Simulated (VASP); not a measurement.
# Which axis? Three views of As

As (space group R3̄m, No. 166), with a = 3.789 Å and c = 10.079 Å. This is the relaxed structure, by PBEsol in VASP.

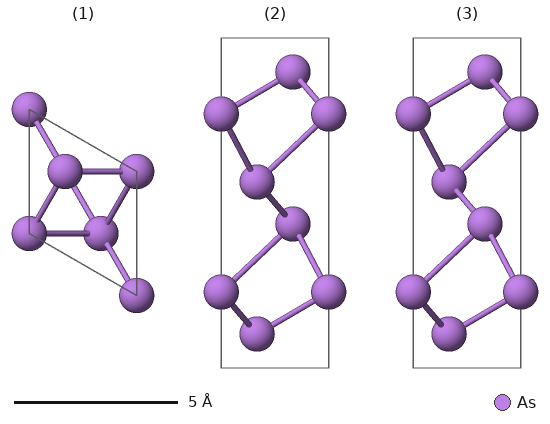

## Read from the plot

1. Which panel looks down c?

## Answers

1. Panel (1). Down c the outline of a hexagonal cell is a rhombus with angles of 60° and 120°, 3.79 Å on a side. The other two show rectangles of 3.28 by 10.08 Å, since a and b make an angle of 120° and so one of them is seen foreshortened.

Atoms that lie behind one another merge in such a view: the 12 balls drawn show at 8 places down a, 8 places down b and 6 places down c.

Cost of the run (VASP, cell relaxation, PBEsol, As, 2 atoms, k-mesh 9×9×9, cutoff 300 eV): 16 s of wall time on 8 MPI ranks of Intel Xeon Platinum 8488C (Sapphire Rapids), shared host.
